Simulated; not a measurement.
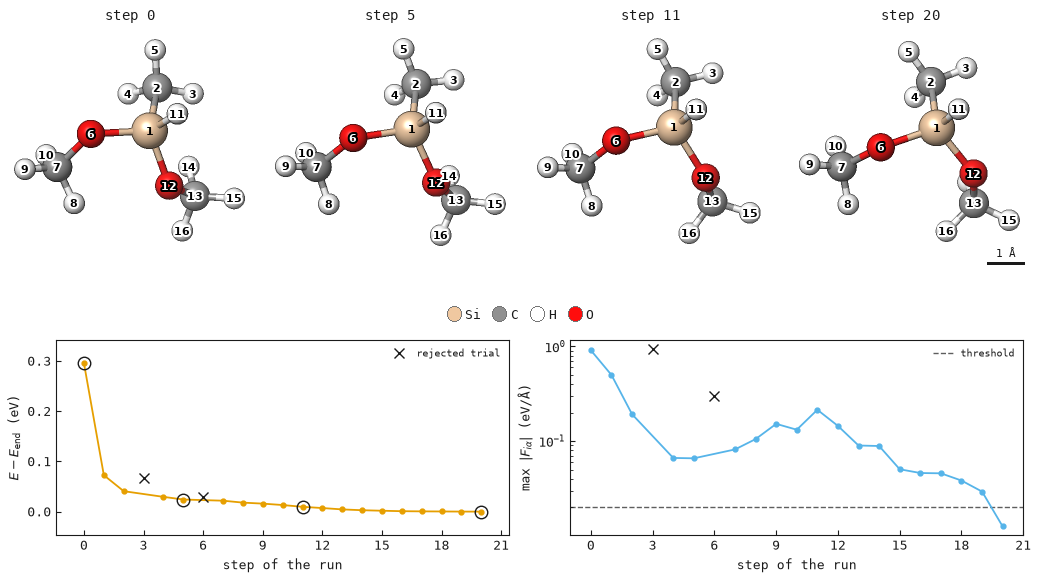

Frames of a relaxation of C3H10O2Si, marked on the history of the run. The picture is a ball-and-stick view, seen at a tilt.

The run prepares the start of a later molecular dynamics calculation, from a guessed geometry.

Method: RKS BHLYP/6-31G. Settings: no spin polarisation; force threshold 0.02 eV/Å; at most 40 steps.

Describe the path.

Over 18 accepted moves (20 points after the start) the energy falls by 0.295 eV. Largest force component: 0.91 eV/Å at the start, 0.013 eV/Å at the end. The line search rejected the trial steps at points 3, 6 of the run, counted from 0. The largest move after the best rigid fit is that of H3, 0.78 Å. Largest moves by element: H 0.78 Å, O 0.75 Å, C 0.25 Å, Si 0.22 Å. Some distances before and after: C13–H15 1.110 → 1.083 Å, Si1–O12 1.679 → 1.701 Å, Si1–C2 1.870 → 1.891 Å, C13–H14 1.110 → 1.090 Å. Bond angles that change, for instance: Si1–O12–C13 125.0° → 132.4°, C2–Si1–H11 109.5° → 114.6°, O6–Si1–H11 109.5° → 105.2°. Among other motions, groups turn about O12–C13 by about 65°, Si1–O12 by about 60°, Si1–O6 by about 35°. From step 0 to 5: H3 moves most (0.42 Å), energy −0.271 eV. From step 5 to 11: H16 moves most (0.37 Å), energy −0.015 eV. From step 11 to 20: H and O atoms move most (0.25 Å), energy −0.010 eV.

```
step  E − E(0), eV  largest force component, eV/Å      note
   0        0.0000                         0.9111          
   1       -0.2225                         0.4998          
   2       -0.2543                         0.1923          
   3       -0.2282                         0.9490  rejected
   4       -0.2656                         0.0664          
   5       -0.2709                         0.0658          
   6       -0.2661                         0.2973  rejected
   7       -0.2733                         0.0817          
   8       -0.2771                         0.1051          
   9       -0.2791                         0.1523          
  10       -0.2819                         0.1320          
  11       -0.2855                         0.2145          
  12       -0.2879                         0.1448          
  13       -0.2906                         0.0899          
  14       -0.2922                         0.0888          
  15       -0.2933                         0.0505          
  16       -0.2942                         0.0460          
  17       -0.2945                         0.0457          
  18       -0.2947                         0.0383          
  19       -0.2950                         0.0293          
  20       -0.2950                         0.0126
```

Limits of the set-up: the basis has no polarisation functions, which atoms past neon need.

Timing: a run of the BHLYP/6-31G relaxation behind this (16 atoms in its input) took 57 s on one thread of AMD EPYC 9R45 (Zen 5), with a peak memory of 0.21 GiB. Launch command: `dft run input.yaml --threads 1 --pin off --max-ram 2048MiB --backend cpu --events-out ev --progress --plain --runs-dir out`. The host was shared with other jobs. The program was a development build.
